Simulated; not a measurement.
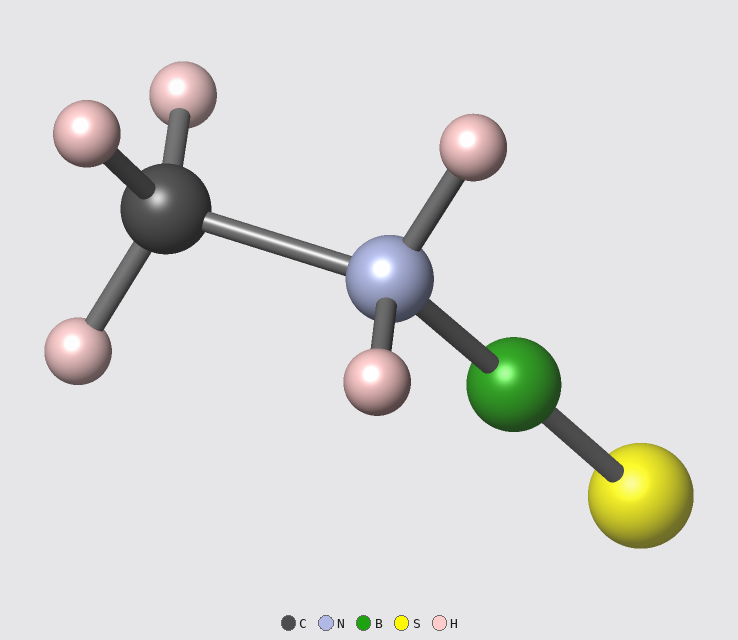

State: charge +1, singlet. The geometry was computed by an optimisation with PBE0-D4/def2-TZVP. No frequency run is at hand to confirm it as a minimum. Properties computed with RKS r2SCAN-D4/def2-TZVPP.

Computed properties:

The species is CH5BNS(+) (`C[NH2+]B=S`).
- dispersion correction: −3.4 kJ/mol

The r2SCAN-D4/def2-TZVPP run behind this (9 atoms in its input) took 4.8 s (wall time) on 2 threads of Arm Neoverse V1. The host was shared, so the time is rough. The program was a development build.
